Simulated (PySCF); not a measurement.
Core-level calculation of C$_{5}$H$_{7}$B

C$_{5}$H$_{7}$B, SMILES C#CC(=C)BC, computed with delta-SCF UKS PBE, pcX-2 on the ionised atom, pcseg-1 elsewhere, spin-free X2C (PySCF 2.14.0).

Figures and captions count atoms from 1; the log counts them from 0 in places.

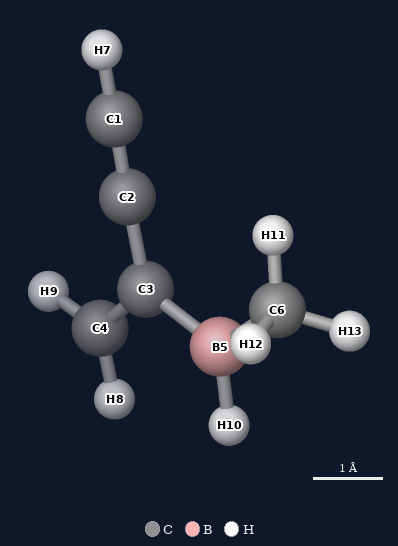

**Figure 1.** The structure as given in the input (ball-and-stick view, seen at a tilt; atoms are numbered from 1 in the order of the input). Bond lengths as drawn: B–C 1.56 to 1.57 Å, B–H 1.21 Å, C–C 1.21 to 1.43 Å and C–H 1.07 to 1.11 Å.

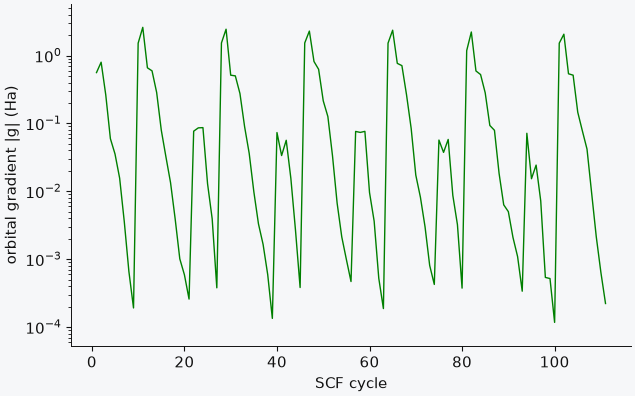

**Figure 2.** Convergence of the self-consistent field: orbital gradient |g| against the SCF cycle. All cycles printed in the log are drawn one after another.

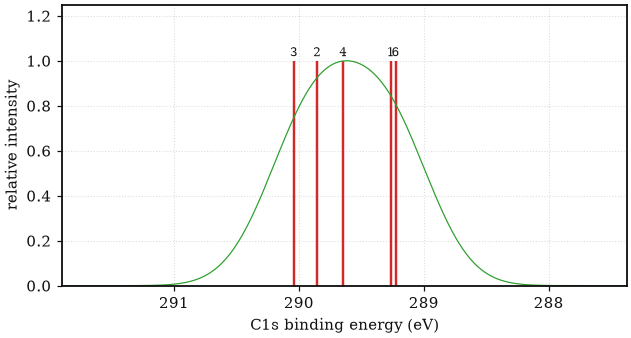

**Figure 3.** C1s binding energies by ΔSCF of the atoms computed, labelled by atom number, with a Gaussian envelope of 0.8 eV full width. They run from 289.23 eV (atom 6) to 290.04 eV (atom 3).

The input that produced these results follows, with the program's output.

**The input**
```
{"job": {"kind": "xps", "xc": "PBE"}, "charge": 0, "multiplicity": 1}
C      1.652594     1.971501     0.150397
C      1.224106     0.835079     0.150230
C      0.658957    -0.478758     0.129872
C      1.437359    -1.572574     0.307424
B     -0.880375    -0.670445    -0.085941
C     -1.884326     0.501372    -0.286998
H      2.045825     2.971110     0.153303
H      0.991467    -2.570588     0.284304
H      2.516113    -1.504369     0.481977
H     -1.271114    -1.819694    -0.125794
H     -1.479157     1.500119    -0.070625
H     -2.176878     0.479351    -1.355808
H     -2.823704     0.342294     0.266607
```

The first line tells a small driver script what to run in PySCF; the rest is the geometry in Å.

Run as:
```bash
OMP_NUM_THREADS=1 python <driver script> task.json out
```

**Output**
```
ground state, core basis on atom 0 (C), 150 functions
  cycle   1  E = -219.16292322  |g| = 5.60e-01
  cycle   2  E = -219.05858594  |g| = 7.97e-01
  cycle   3  E = -219.22997576  |g| = 2.63e-01
  cycle   4  E = -219.25183838  |g| = 5.96e-02
  cycle   5  E = -219.25253527  |g| = 3.54e-02
  cycle   6  E = -219.25278060  |g| = 1.56e-02
  cycle   7  E = -219.25284413  |g| = 3.58e-03
  cycle   8  E = -219.25284647  |g| = 6.57e-04
  cycle   9  E = -219.25284780  |g| = 1.91e-04
  E(ground) = -219.25278874 Eh
hole in C 1s of atom 0
  cycle   1  E = -208.04446553  |g| = 1.52e+00
[... 11 cycles left out ...]
  E(ion) = -208.62252779 Eh   <S^2> = 0.7789   hole on atom = 1.000   binding energy = 289.264 eV
ground state, core basis on atom 1 (C), 150 functions
[... 6 cycles left out ...]
  E(ground) = -219.25361451 Eh
hole in C 1s of atom 1
[... 12 cycles left out ...]
  E(ion) = -208.60169049 Eh   <S^2> = 0.7819   hole on atom = 1.000   binding energy = 289.854 eV
ground state, core basis on atom 2 (C), 150 functions
[... 6 cycles left out ...]
  E(ground) = -219.25084929 Eh
hole in C 1s of atom 2
[... 11 cycles left out ...]
  E(ion) = -208.59207262 Eh   <S^2> = 0.7735   hole on atom = 1.000   binding energy = 290.040 eV
ground state, core basis on atom 3 (C), 150 functions
[... 7 cycles left out ...]
  E(ground) = -219.24999489 Eh
hole in C 1s of atom 3
[... 11 cycles left out ...]
  E(ion) = -208.60573232 Eh   <S^2> = 0.7801   hole on atom = 1.000   binding energy = 289.645 eV
ground state, core basis on atom 4 (B), 150 functions
[... 6 cycles left out ...]
  E(ground) = -219.24296249 Eh
hole in B 1s of atom 4
[... 13 cycles left out ...]
  E(ion) = -212.09011468 Eh   <S^2> = 0.9783   hole on atom = 1.000   binding energy = 194.639 eV
ground state, core basis on atom 5 (C), 150 functions
[... 7 cycles left out ...]
  E(ground) = -219.24818024 Eh
hole in C 1s of atom 5
[... 1 cycle left out ...]
  cycle   2  E = -206.85226909  |g| = 2.06e+00
  cycle   3  E = -208.44612526  |g| = 5.38e-01
  cycle   4  E = -208.44976846  |g| = 5.13e-01
  cycle   5  E = -208.60717638  |g| = 1.46e-01
  cycle   6  E = -208.61606195  |g| = 7.74e-02
  cycle   7  E = -208.61830412  |g| = 4.18e-02
  cycle   8  E = -208.61937085  |g| = 9.43e-03
  cycle   9  E = -208.61942209  |g| = 2.14e-03
  cycle  10  E = -208.61942540  |g| = 6.38e-04
  cycle  11  E = -208.61942556  |g| = 2.22e-04
  E(ion) = -208.61931784 Eh   <S^2> = 0.7598   hole on atom = 1.000   binding energy = 289.226 eV
```

**Summary**

- outcome: converged
- hardware: 1 CPU thread, shared host
- wall time: 28 s
- peak memory: 0.58 GiB

The core-hole state is spin-contaminated.

Hardware: one thread of Arm Neoverse V1. The machine was shared with other jobs.
